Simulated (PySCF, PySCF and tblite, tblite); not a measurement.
# C₆H₁₂S: a path driven as ring inversion, and NMR exchange

Aim: the barrier and rate of ring inversion in C₆H₁₂S (`C[C@@H]1CCCCS1`), and what it does to NMR lines.

Computed with tblite 0.8.0 (tight binding) and PySCF 2.14.0 (DFT, with response routines of our own); each step states its level. Atoms count from 0 throughout.

## Step 1: The molecule as given

19 atoms, charge 0, multiplicity 1; geometry from: force field or distance geometry start.

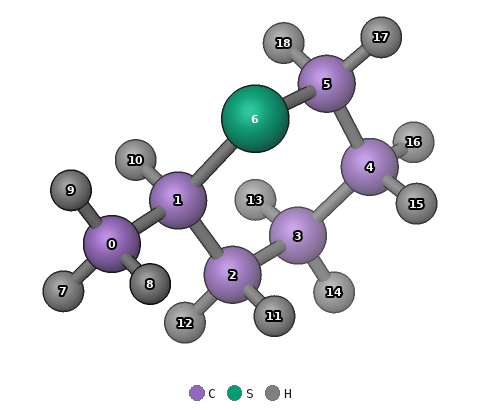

The starting geometry (carbon purple, sulfur teal, hydrogen grey), atoms numbered.

## Step 2: GFN2-xTB relaxation, start minimum

What the job is given:

```
{"job": {"xc": "GFN2-xTB", "basis": "xTB", "kind": "relax"}, "charge": 0, "multiplicity": 1}
C      2.559700    -0.178000     0.231000
C      1.034700    -0.369800     0.289600
C      0.394500    -0.061000    -1.044700
C     -1.125900    -0.277500    -1.058900
C     -1.858600     0.575000    -0.018600
C     -1.404500     0.321200     1.400600
S      0.365100     0.692600     1.617800
H      2.993500    -0.822900    -0.528500
H      2.821400     0.853400    -0.024400
H      3.026200    -0.428000     1.189100
H      0.835400    -1.418400     0.571000
H      0.596300     0.974600    -1.343300
H      0.824200    -0.695200    -1.811800
H     -1.332300    -1.344900    -0.860400
H     -1.521000    -0.053800    -2.047600
H     -1.736600     1.638800    -0.265900
H     -2.930600     0.369500    -0.090900
H     -1.968400     0.949800     2.092200
H     -1.582800    -0.716000     1.696200
```

Launch:

```sh
> OMP_NUM_THREADS=1 python ens_run.py task.json out
```

This one command runs the whole study; its stages follow in the order run.

Output:

```text
step      E/eV     max force
  0    -604.74565    0.788
  1    -604.76830    0.240
  2    -604.77428    0.186
  3    -604.77998    0.209
  4    -604.78353    0.210
  5    -604.78665    0.135
  6    -604.78835    0.087
  7    -604.78998    0.099
  8    -604.79176    0.121
  9    -604.79338    0.099
 10    -604.79438    0.070
 11    -604.79511    0.070
 12    -604.79598    0.082
 13    -604.79693    0.092
 14    -604.79761    0.053
 15    -604.79796    0.046
 16    -604.79819    0.036
 17    -604.79846    0.054
 18    -604.79874    0.053
 19    -604.79896    0.033
 20    -604.79912    0.033
 21    -604.79929    0.040
 22    -604.79948    0.045
 23    -604.79964    0.036
 24    -604.79976    0.024
 25    -604.79985    0.024
 26    -604.79994    0.030
 27    -604.80002    0.029
 28    -604.80008    0.016
 29    -604.80011    0.012
 30    -604.80012    0.011
 31    -604.80014    0.012
 32    -604.80015    0.011
 33    -604.80017    0.012
 34    -604.80019    0.014
 35    -604.80021    0.013
 36    -604.80023    0.014
 37    -604.80025    0.013
 38    -604.80027    0.011
 39    -604.80029    0.011
 40    -604.80030    0.008
 41    -604.80032    0.010
 42    -604.80033    0.012
 43    -604.80036    0.016
 44    -604.80039    0.013
 45    -604.80041    0.011
 46    -604.80043    0.010
 47    -604.80046    0.013
 48    -604.80049    0.016
 49    -604.80051    0.012
 50    -604.80052    0.007
 51    -604.80053    0.005
 52    -604.80053    0.005
 53    -604.80053    0.005
 54    -604.80054    0.003
 55    -604.80054    0.003
```

It took 0.36 s on 1 thread of Arm Neoverse V1, shared host.

Relaxing gained 0.055 eV and moved the atoms by 0.05 Å on average (rms).

## Step 3: Relaxed scan, ring torsion 0 driven

What the job is given:

```
{"job": {"xc": "GFN2-xTB", "basis": "xTB", "coordinate": [["t", [6, 1, 2, 3], 1.0]], "kind": "drive"}, "charge": 0, "multiplicity": 1}
C      2.542705    -0.199109     0.233913
C      1.032593    -0.360847     0.280597
C      0.376730    -0.029941    -1.053816
C     -1.127453    -0.296834    -1.050627
C     -1.860201     0.578083    -0.035957
C     -1.385833     0.307183     1.381535
S      0.367683     0.747791     1.584836
H      2.971010    -0.881874    -0.497540
H      2.802467     0.820143    -0.042830
H      2.976607    -0.410392     1.208261
H      0.773521    -1.380257     0.585604
H      0.561341     1.021483    -1.286833
H      0.848446    -0.635347    -1.832974
H     -1.307585    -1.349966    -0.816678
H     -1.527991    -0.103963    -2.048036
H     -1.694050     1.631285    -0.273202
H     -2.934358     0.383132    -0.092359
H     -1.926309     0.915446     2.105496
H     -1.499126    -0.746763     1.643149
```

Output:

```text
point  coordinate     E/eV
  0    -50.700     -604.75015
  1    -36.800     -604.63443
  2    -22.500     -604.50526
  3     -7.100     -604.46553
  4      7.200     -604.56688
  5     21.200     -604.57513
  6     34.800     -604.53539
  7     50.100     -604.47149
  8     64.300     -604.61797
```

Run time: 3.4 s. Hardware: 1 thread of Arm Neoverse V1, shared host.

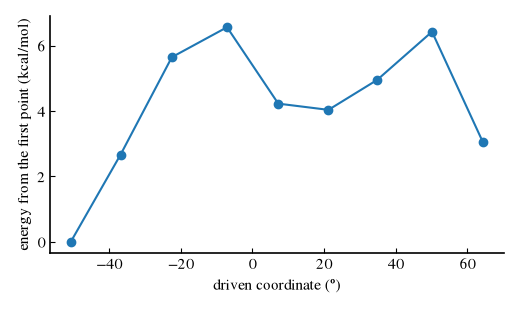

Energy along the scan.

## Step 4: Relaxed scan, ring torsion 3 driven

What the job is given:

```
{"job": {"xc": "GFN2-xTB", "basis": "xTB", "coordinate": [["t", [3, 4, 5, 6], 1.0]], "kind": "drive"}, "charge": 0, "multiplicity": 1}
C      2.009216     0.595260    -0.049167
C      1.181516    -0.647953     0.239617
C      0.149993    -0.965848    -0.833548
C     -0.862939     0.157123    -1.082972
C     -1.385349     0.799375     0.209739
C     -1.356852    -0.167996     1.377602
S      0.359899    -0.523539     1.886407
H      2.527565     0.481612    -1.000190
H      1.388762     1.485362    -0.095346
H      2.748428     0.736833     0.735634
H      1.855679    -1.502953     0.348003
H      0.675887    -1.181309    -1.767498
H     -0.376593    -1.877967    -0.542999
H     -1.698550    -0.266163    -1.644502
H     -0.410327     0.928071    -1.708579
H     -0.782335     1.670160     0.475432
H     -2.409522     1.148359     0.057116
H     -1.826181     0.263131     2.260902
H     -1.854710    -1.107768     1.136016
```

Output:

```text
point  coordinate     E/eV
  0     57.100     -604.57884
  1     43.900     -604.48817
  2     30.400     -604.39335
  3     16.600     -604.32983
  4      2.600     -604.32537
  5    -11.300     -604.38934
  6    -25.000     -604.50441
  7    -38.400     -604.63591
  8    -51.200     -604.73989
  9    -63.700     -604.78419
```

Run time: 2 s. Hardware: 1 thread of Arm Neoverse V1, shared host.

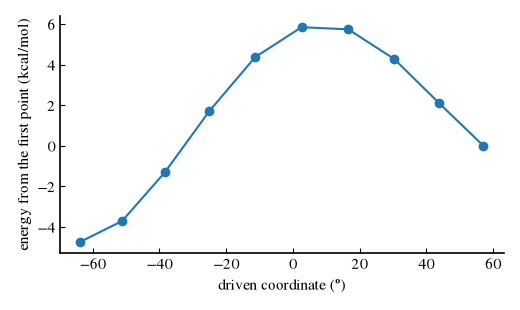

Energy along the scan.

## Step 5: Nudged elastic band, leg 1

What the job is given:

```
{"job": {"xc": "GFN2-xTB", "basis": "xTB", "kind": "neb"}, "charge": 0, "multiplicity": 1}
C      2.542705    -0.199109     0.233913
C      1.032593    -0.360847     0.280597
C      0.376730    -0.029941    -1.053816
C     -1.127453    -0.296834    -1.050627
C     -1.860201     0.578083    -0.035957
C     -1.385833     0.307183     1.381535
S      0.367683     0.747791     1.584836
H      2.971010    -0.881874    -0.497540
H      2.802467     0.820143    -0.042830
H      2.976607    -0.410392     1.208261
H      0.773521    -1.380257     0.585604
H      0.561341     1.021483    -1.286833
H      0.848446    -0.635347    -1.832974
H     -1.307585    -1.349966    -0.816678
H     -1.527991    -0.103963    -2.048036
H     -1.694050     1.631285    -0.273202
H     -2.934358     0.383132    -0.092359
H     -1.926309     0.915446     2.105496
H     -1.499126    -0.746763     1.643149
```

Output:

```text
image   E - E0 / eV
  0       0.0000
  1       0.0719
  2       0.2213
  3       0.3539
  4       0.3149
  5       0.2458
  6       0.2234
```

Run time: 2.5 s. Hardware: 1 thread of Arm Neoverse V1, shared host.

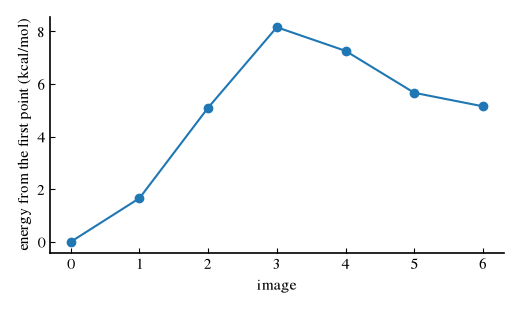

Energy along the band.

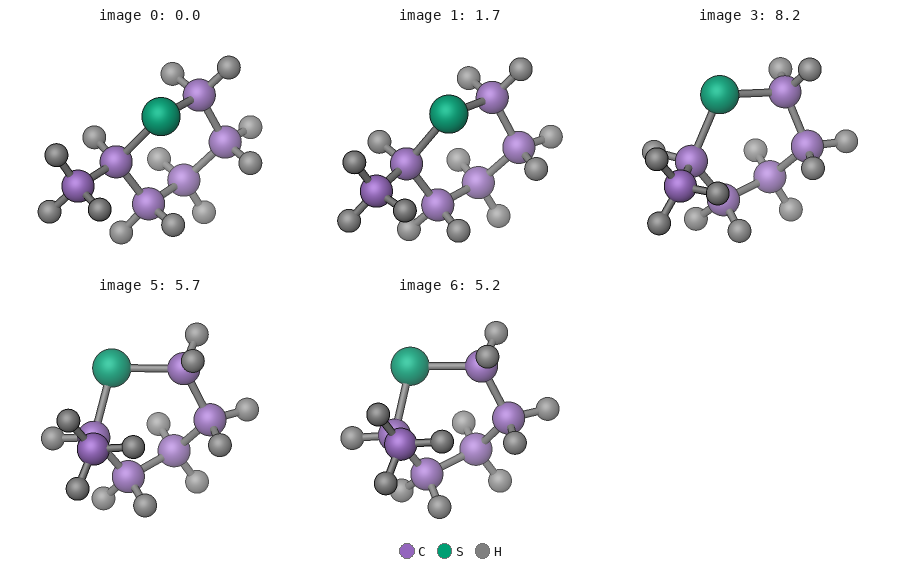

Images along the band, with energies in kcal/mol.

## Step 6: Saddle search, leg 1

What the job is given:

```
{"job": {"xc": "GFN2-xTB", "basis": "xTB", "kind": "saddle"}, "charge": 0, "multiplicity": 1}
C      2.351286     0.223944     0.251863
C      1.109033    -0.658934     0.225975
C      0.344733    -0.465859    -1.091285
C     -1.173042    -0.333016    -1.004507
C     -1.562969     0.766081    -0.021711
C     -1.463476     0.247830     1.395665
S      0.219530    -0.323980     1.821206
H      2.998014     0.000084    -0.594380
H      2.059444     1.271885     0.205192
H      2.908134     0.068191     1.172557
H      1.403793    -1.706368     0.330745
H      0.723267     0.440019    -1.571992
H      0.587607    -1.306611    -1.745904
H     -1.627461    -1.276511    -0.693166
H     -1.548491    -0.094440    -2.001668
H     -0.905620     1.628779    -0.152580
H     -2.590388     1.092540    -0.198468
H     -1.691210     1.020713     2.129363
H     -2.142184    -0.594346     1.543094
```

Output:

```text
step      E/eV     max force
  0    -604.44666   0.0292
  1    -604.44599   0.0944
  2    -604.44625   0.0245
  3    -604.44629   0.0450
  4    -604.44720   0.0744
  5    -604.45001   0.0689
  6    -604.45384   0.0267
  7    -604.45626   0.0705
  8    -604.45523   0.0092
  9    -604.45662   0.0229
 10    -604.45755   0.0251
 11    -604.45814   0.0124
 12    -604.45836   0.0201
 13    -604.45845   0.0073
 14    -604.45847   0.0037
lowest wavenumbers (cm-1): -106.1 42.0 232.4 280.9 295.6 350.2
```

Wall time 5 s (1 thread of Arm Neoverse V1, shared host).

Point group C1; 1 imaginary mode, 106i cm⁻¹, carried by S6, C5, C0, H17. It was not shown to link both ends.

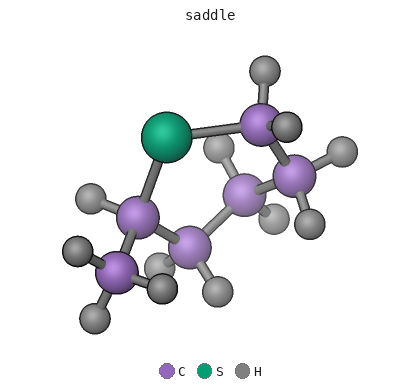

The saddle point.

## Step 7: Saddle search, leg 1

What the job is given:

```
{"job": {"xc": "GFN2-xTB", "basis": "xTB", "kind": "saddle"}, "charge": 0, "multiplicity": 1}
C      2.271609     0.245687     0.363137
C      1.118354    -0.729819     0.175676
C      0.363253    -0.452692    -1.130458
C     -1.156387    -0.427365    -1.003043
C     -1.572462     0.717383    -0.078360
C     -1.368302     0.375121     1.390264
S      0.053291    -0.776081     1.693362
H      2.959018     0.172266    -0.480784
H      1.905955     1.270387     0.427849
H      2.816789     0.008174     1.272985
H      1.508725    -1.755777     0.166519
H      0.646319     0.537654    -1.504707
H      0.668838    -1.181394    -1.887634
H     -1.536453    -1.382511    -0.629415
H     -1.590613    -0.253019    -1.992611
H     -0.995308     1.608426    -0.347527
H     -2.631166     0.949204    -0.223543
H     -1.231643     1.268891     2.018501
H     -2.229816    -0.194536     1.769792
```

Output:

```text
step      E/eV     max force
  0    -604.46553   0.3799
  1    -604.48716   0.0975
  2    -604.48790   0.1006
  3    -604.48903   0.1155
  4    -604.48756   0.1096
  5    -604.48455   0.3104
  6    -604.48760   0.0554
  7    -604.48533   0.0494
  8    -604.48316   0.0823
  9    -604.48082   0.0804
 10    -604.47717   0.1428
 11    -604.47758   0.0381
 12    -604.47291   0.0370
 13    -604.46779   0.0620
 14    -604.46363   0.0722
 15    -604.46044   0.0768
 16    -604.45833   0.0614
 17    -604.45842   0.0461
 18    -604.45845   0.0187
 19    -604.45846   0.0093
 20    -604.45848   0.0010
lowest wavenumbers (cm-1): -107.1 36.9 231.7 280.6 295.3 350.5
```

It took 5 s on 1 thread of Arm Neoverse V1, shared host.

Point group C1; 1 imaginary mode, 107i cm⁻¹, carried by S6, C5, C0, H17. It was not shown to link both ends.

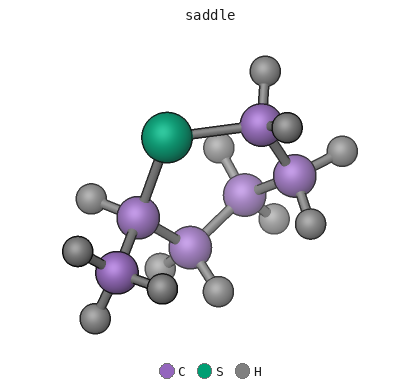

The saddle point.

## Step 8: Nudged elastic band, leg 2

What the job is given:

```
{"job": {"xc": "GFN2-xTB", "basis": "xTB", "kind": "neb"}, "charge": 0, "multiplicity": 1}
C      1.964735     0.413851     0.461510
C      1.094773    -0.787237     0.116894
C      0.342701    -0.635741    -1.215927
C     -1.154533    -0.367207    -1.053169
C     -1.410815     0.756488    -0.052641
C     -1.148497     0.306370     1.384751
S     -0.059814    -1.157093     1.486269
H      2.743512     0.535752    -0.289894
H      1.378722     1.328639     0.500903
H      2.438891     0.266123     1.429556
H      1.727407    -1.678145     0.089880
H      0.792020     0.190949    -1.771875
H      0.468668    -1.542024    -1.810994
H     -1.657373    -1.273082    -0.708742
H     -1.571564    -0.099774    -2.025614
H     -0.772321     1.606118    -0.305347
H     -2.447064     1.091742    -0.131289
H     -0.704583     1.101579     1.984212
H     -2.068194    -0.018606     1.870411
```

Output:

```text
image   E - E0 / eV
  0       0.0000
  1       0.0272
  2       0.0780
  3       0.1089
  4       0.0816
  5       0.0031
  6      -0.0440
```

Wall time 1.9 s (1 thread of Arm Neoverse V1, shared host).

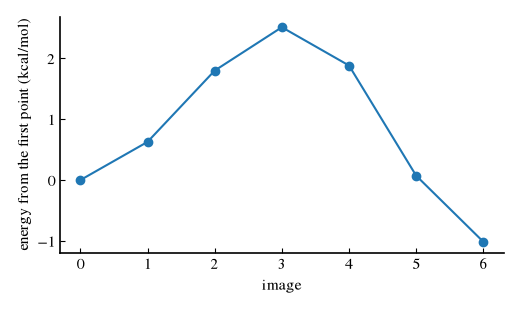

Energy along the band.

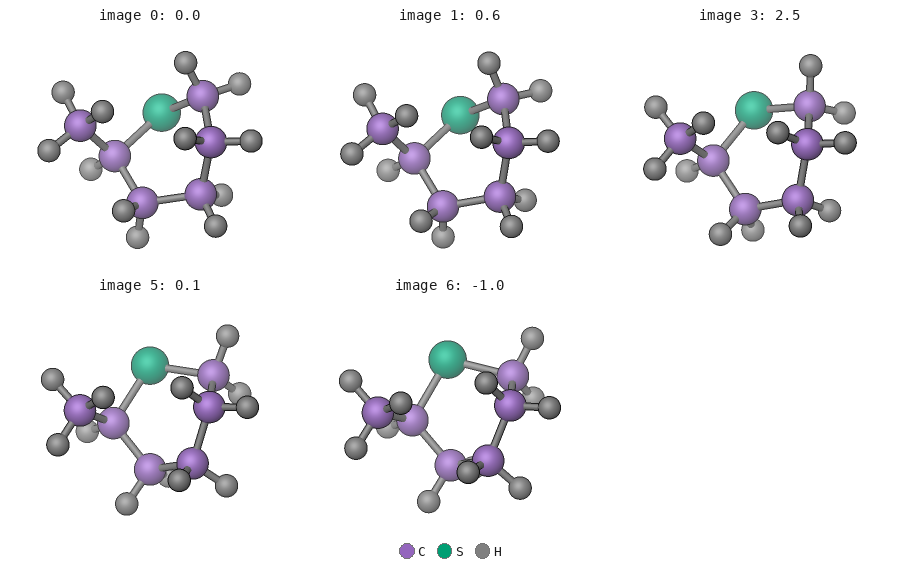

Images along the band, with energies in kcal/mol.

## Step 9: Saddle search, leg 2

What the job is given:

```
{"job": {"xc": "GFN2-xTB", "basis": "xTB", "kind": "saddle"}, "charge": 0, "multiplicity": 1}
C      1.976026     0.562443     0.256295
C      1.150937    -0.716036     0.170920
C      0.295282    -0.863371    -1.088597
C     -1.070074    -0.146999    -1.087963
C     -1.300704     0.805038     0.081932
C     -1.294567     0.089361     1.419566
S      0.162766    -0.992035     1.685899
H      2.592996     0.663468    -0.635643
H      1.360616     1.450699     0.349181
H      2.628594     0.514665     1.125462
H      1.850153    -1.558128     0.199164
H      0.896455    -0.512699    -1.930733
H      0.119570    -1.929992    -1.242450
H     -1.865250    -0.895567    -1.066130
H     -1.179454     0.414899    -2.017173
H     -0.564362     1.608402     0.071666
H     -2.283242     1.270818    -0.037331
H     -1.313495     0.802016     2.244935
H     -2.162248    -0.566981     1.500999
```

Output:

```text
step      E/eV     max force
  0    -604.46823   0.0251
  1    -604.46962   0.0786
  2    -604.46914   0.0289
  3    -604.46970   0.0164
  4    -604.47007   0.0687
  5    -604.46988   0.0136
  6    -604.47017   0.0075
  7    -604.47044   0.0434
  8    -604.47033   0.0064
  9    -604.47049   0.0144
 10    -604.47057   0.0164
 11    -604.47058   0.0000
lowest wavenumbers (cm-1): -118.6 129.8 133.8 271.3 295.2 314.5
```

Wall time 4.4 s (1 thread of Arm Neoverse V1, shared host).

Point group C1; 1 imaginary mode, 119i cm⁻¹, carried by C3, C5, H14, H13. Steps downhill from it reached both ends.

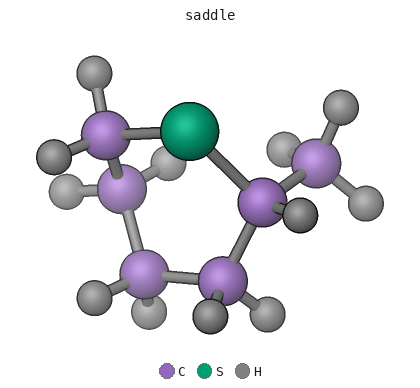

The saddle point.

## Step 10: Nudged elastic band, leg 3

What the job is given:

```
{"job": {"xc": "GFN2-xTB", "basis": "xTB", "kind": "neb"}, "charge": 0, "multiplicity": 1}
C      2.009216     0.595260    -0.049167
C      1.181516    -0.647953     0.239617
C      0.149993    -0.965848    -0.833548
C     -0.862939     0.157123    -1.082972
C     -1.385349     0.799375     0.209739
C     -1.356852    -0.167996     1.377602
S      0.359899    -0.523539     1.886407
H      2.527565     0.481612    -1.000190
H      1.388762     1.485362    -0.095346
H      2.748428     0.736833     0.735634
H      1.855679    -1.502953     0.348003
H      0.675887    -1.181309    -1.767498
H     -0.376593    -1.877967    -0.542999
H     -1.698550    -0.266163    -1.644502
H     -0.410327     0.928071    -1.708579
H     -0.782335     1.670160     0.475432
H     -2.409522     1.148359     0.057116
H     -1.826181     0.263131     2.260902
H     -1.854710    -1.107768     1.136016
```

Output:

```text
image   E - E0 / eV
  0       0.0000
  1       0.1213
  2       0.2891
  3       0.2573
  4       0.0627
  5      -0.1155
  6      -0.1647
```

Wall time 1.3 s (1 thread of Arm Neoverse V1, shared host).

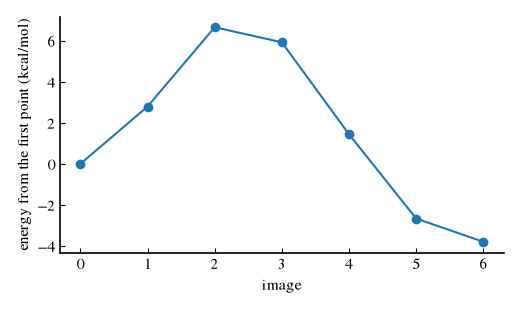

Energy along the band.

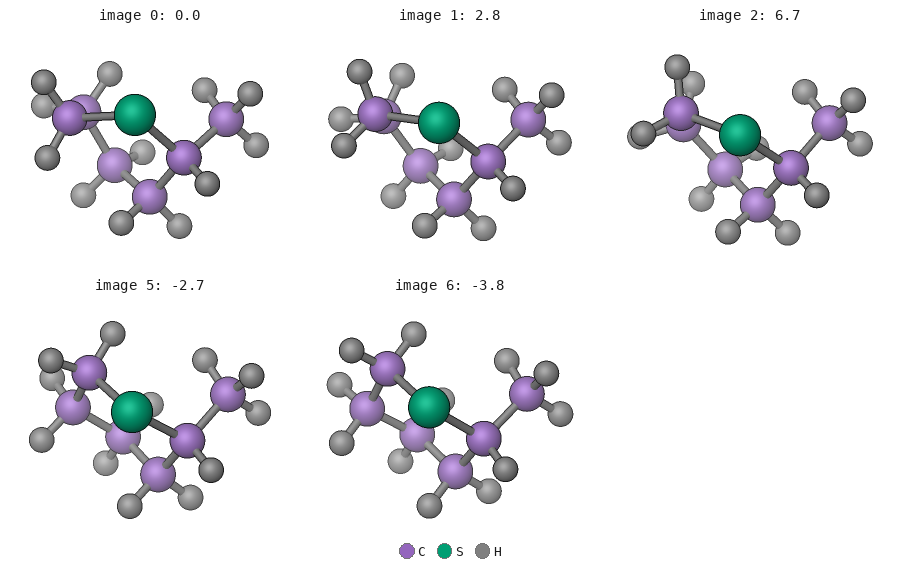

Images along the band, with energies in kcal/mol.

## Step 11: Saddle search, leg 3

What the job is given:

```
{"job": {"xc": "GFN2-xTB", "basis": "xTB", "kind": "saddle"}, "charge": 0, "multiplicity": 1}
C      1.971332     0.550891     0.050949
C      1.200665    -0.754963     0.160636
C      0.177285    -0.987843    -0.940615
C     -0.766615     0.194365    -1.129055
C     -1.535441     0.647574     0.130401
C     -1.223822     0.011775     1.492871
S      0.351321    -0.892506     1.772091
H      2.483642     0.598618    -0.908152
H      1.309805     1.409297     0.142648
H      2.710592     0.609568     0.845858
H      1.908617    -1.589209     0.182271
H      0.702052    -1.162438    -1.884278
H     -0.392171    -1.888588    -0.701083
H     -1.486152    -0.067192    -1.906289
H     -0.186054     1.036407    -1.510255
H     -1.406754     1.726456     0.229978
H     -2.600728     0.477635    -0.041523
H     -1.221915     0.790904     2.255143
H     -1.995659    -0.710751     1.758403
```

Output:

```text
step      E/eV     max force
  0    -604.33195   0.0700
  1    -604.32540   0.0850
  2    -604.32201   0.1839
  3    -604.32404   0.0435
  4    -604.32321   0.0535
  5    -604.32484   0.0385
  6    -604.32773   0.0246
  7    -604.33199   0.0675
  8    -604.32950   0.0114
  9    -604.33219   0.0242
 10    -604.33533   0.0313
 11    -604.33897   0.0222
 12    -604.34464   0.0516
 13    -604.34120   0.0173
 14    -604.34454   0.0244
 15    -604.34814   0.0288
 16    -604.35202   0.0236
 17    -604.35775   0.0414
 18    -604.36385   0.0509
 19    -604.37025   0.0546
 20    -604.37684   0.0518
 21    -604.38610   0.0521
 22    -604.39596   0.0992
 23    -604.39036   0.0265
 24    -604.39603   0.0363
 25    -604.40146   0.0390
 26    -604.40661   0.0257
 27    -604.41287   0.0558
 28    -604.40931   0.0181
 29    -604.41281   0.0248
 30    -604.41601   0.0281
 31    -604.41890   0.0182
 32    -604.42224   0.0324
 33    -604.42487   0.0332
 34    -604.42678   0.0328
 35    -604.42816   0.0565
 36    -604.42878   0.0120
 37    -604.42886   0.0085
 38    -604.42889   0.0028
lowest wavenumbers (cm-1): -134.4 46.5 216.1 266.9 303.7 319.0
```

Wall time 11 s (1 thread of Arm Neoverse V1, shared host).

Point group C1; 1 imaginary mode, 134i cm⁻¹, carried by C5, S6, H18, H17. It was not shown to link both ends.

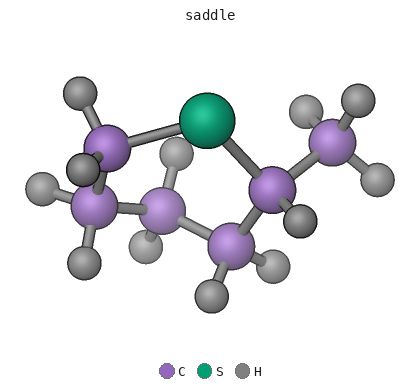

The saddle point.

(Continued in part 2 of 4.)
